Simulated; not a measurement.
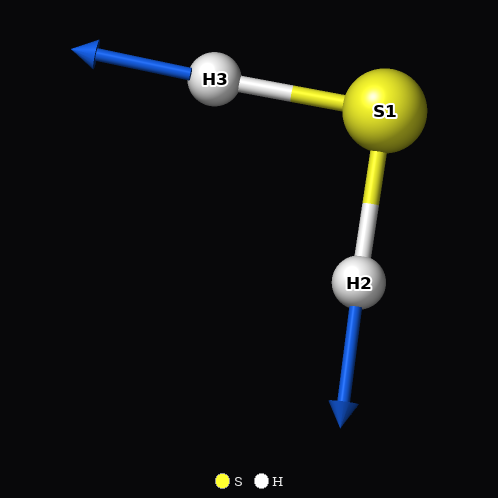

The arrows show one normal mode. Harmonic vibrations computed with RKS PBE0-D4/def2-TZVP at a stationary point of the same level.

Describe the motion.

Mostly in-phase stretching of 2 S–H bonds.

At what wavenumber does it lie?

2724 cm⁻¹; it is mode 2 of 3 counted from the lowest.

The PBE0-D4/def2-TZVP vibrational analysis behind this (3 atoms in its input) took 1.1 s on 2 threads of Arm Neoverse V2. The host was shared, and the program was a development build.
